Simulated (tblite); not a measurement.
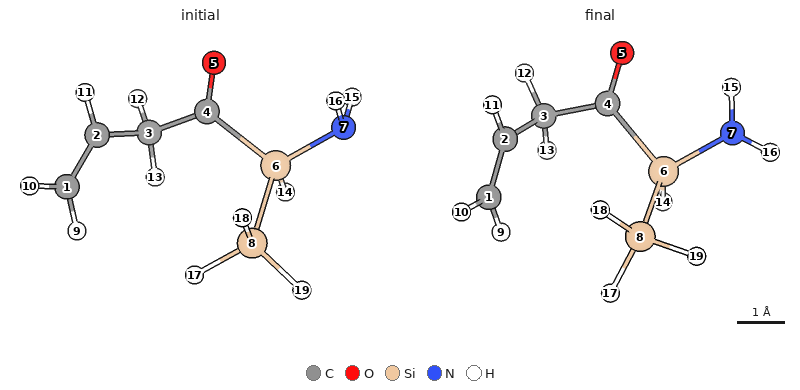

The structure of C4H11NOSi2 before (left) and after (right) a relaxation, at one scale.

A ball-and-stick model, seen at a tilt.

Computed with GFN2-xTB geometry optimisation, gas phase (tblite). 

### Summarise the run.

The atom that moves furthest after the best rigid fit is H16 (1.52 Å). By element the largest moves are H 1.52 Å, C 0.53 Å, O 0.46 Å, N 0.38 Å, Si 0.36 Å. Among the contacts that change: Si8–H17 1.494 → 1.466 Å, C1–H10 1.098 → 1.076 Å, C4–Si6 1.900 → 1.920 Å, C2–C3 1.512 → 1.495 Å. Among the angles between lasting bonds that change: Si6–N7–H16 107.3° → 122.7°, C4–Si6–N7 112.0° → 100.7°, Si6–N7–H15 108.3° → 118.2°. Among other motions, groups turn about Si6–Si8 by about 40°, C3–C4 by about 35°. After 223 geometry steps the energy has fallen by 6.76 kcal/mol. The run took 1.6 s on 1 thread of Arm Neoverse V2 (shared host).
